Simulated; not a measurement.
## Single-point calculation of C$_{2}$H$_{6}$BrGa

The run: single-point calculation of C$_{2}$H$_{6}$BrGa. Method and program: RHF, ccsd_t/6-31G*.

The geometry comes from this level: r2SCAN-D4/def2-SVP.

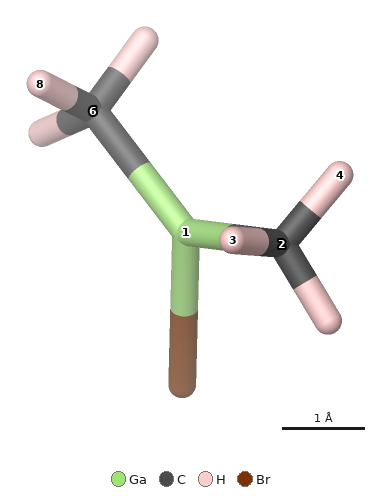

*The structure (stick view, seen at a tilt; atoms are numbered from 1 in the order of the input). Sticks mark near contacts.*

Bond lengths as drawn: Br–Ga 2.32 Å, C–Ga 1.96 Å and C–H 1.10 Å.

Input:
```yaml
crystal:
  periodic: [false, false, false]
  atoms:
    - {symbol: Ga, position_ang: [-0.275275, -0.467039, -0.000411]}
    - {symbol: C, position_ang: [1.672262, -0.647329, -0.002280]}
    - {symbol: H, position_ang: [2.086830, -0.230435, 0.930596]}
    - {symbol: H, position_ang: [2.108963, -0.075274, -0.837086]}
    - {symbol: H, position_ang: [1.981056, -1.698501, -0.086757]}
    - {symbol: C, position_ang: [-1.375534, 1.149998, 0.006261]}
    - {symbol: H, position_ang: [-1.238899, 1.695883, -0.942173]}
    - {symbol: H, position_ang: [-1.063254, 1.825441, 0.819163]}
    - {symbol: H, position_ang: [-2.441995, 0.912744, 0.124078]}
    - {symbol: Br, position_ang: [-1.454164, -2.465488, -0.011391]}
basis:
  gaussian: {orbitals: "6-31G*"}
hamiltonian: {xc: {name: HF}}
correlation: {method: ccsd_t}
charge: 1
```

Command:
```bash
dft run in.yaml --threads 4 --pin off --events-out ev --progress --plain --max-ram 3916MiB
```

The program's output:
```
Error: YAML parse error: error: line 18 column 1: unknown field `charge`, expected one of crystal, accuracy, basis, kpoints, hamiltonian, magnetization, projection, total_charge, correlation, batch, efield, external_charges, scf, relax, neb, saddle, md, ramp, phonons, dielectric, real_time, elastic, magnetic_configurations, gw, evaluate, workflow, output, checkpoint, execution
  --> <input>:18:1
   |
16 | hamiltonian: {xc: {name: HF}}
17 | correlation: {method: ccsd_t}
18 | charge: 1
   | ^ unknown field `charge`, expected one of crystal, accuracy, basis, kpoints, hamiltonian, magnetization, projection, total_charge, correlation, batch, efield, external_charges, scf, relax, neb, saddle, md, ramp, phonons, dielectric, real_time, elastic, magnetic_configurations, gw, evaluate, workflow, output, checkpoint, execution
```

Outcome:

```tsv
quantity	value
outcome	refused by the program
hardware	4 threads of Arm Neoverse V2, 23 GiB of memory available, shared host
```

What went wrong:

This input holds a deliberate fault: key. The program refused the input: “YAML parse error: error: line 18 column 1: unknown field `charge`, expected one of crystal, accuracy, basis, kpoints, hamiltonian, magnetization, projection, total_charge, correlation, batch, efield, external_charges, scf, relax, neb, saddle, md, ramp, phonons, dielectric, real_time, elastic, magnetic_configurations, …”

Timing: the run behind this (10 atoms in its input) lasted 0.05 s of wall time on 4 threads of Arm Neoverse V2. The machine was shared, and the program was a development build.
